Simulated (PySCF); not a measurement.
```yaml
atoms:
  - { symbol: C, position_ang: [2.4874, -0.4414, 0.1800] }
  - { symbol: C, position_ang: [1.5946, 0.5077, -0.1546] }
  - { symbol: S, position_ang: [2.0696, 2.0784, -0.6867] }
  - { symbol: C, position_ang: [0.1661, 0.2488, -0.0831] }
  - { symbol: N, position_ang: [-0.7464, 1.0973, -0.3893] }
  - { symbol: C, position_ang: [-1.9972, 0.4391, -0.1778] }
  - { symbol: C, position_ang: [-1.5742, -0.9191, 0.2967] }
  - { symbol: N, position_ang: [-0.3026, -1.0105, 0.3457] }
  - { symbol: H, position_ang: [2.1486, -1.4095, 0.5062] }
  - { symbol: H, position_ang: [3.5455, -0.2544, 0.1292] }
  - { symbol: H, position_ang: [-2.5728, 0.4064, -1.1064] }
  - { symbol: H, position_ang: [-2.5941, 0.9849, 0.5575] }
  - { symbol: H, position_ang: [-2.2291, -1.7271, 0.5648] }
```

Geometry: GFN2-xTB.

Method: PySCF, UKS B3LYP, pcH-1 on C H N S, non-relativistic, mean-field spin-orbit, GIAO.

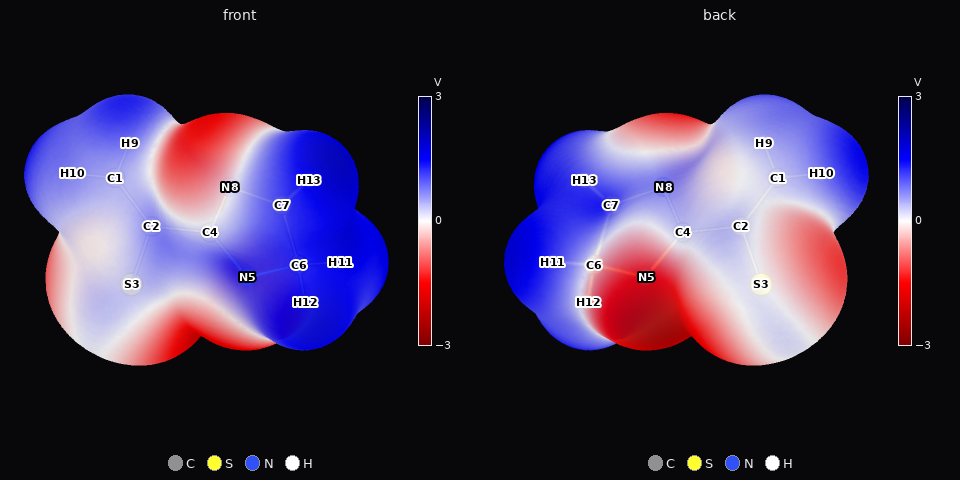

C5H5N2S (doublet). The electrostatic potential painted on the density surface at 0.004 e/bohr³, seen from the front and from behind; the colour scale runs from red (negative) to blue (positive).

Where is the surface potential most negative and most positive?

The most negative region (about −2.5 V) lies over N5, the most positive (about +1.9 V) over H13. N5 is a likely acceptor of a hydrogen bond.

Timing: the PySCF run behind this (13 atoms in its input) needed 64 s of wall time on one thread of Arm Neoverse V1, with a peak memory of 1 GiB. The host was shared with other jobs, which can slow a run.
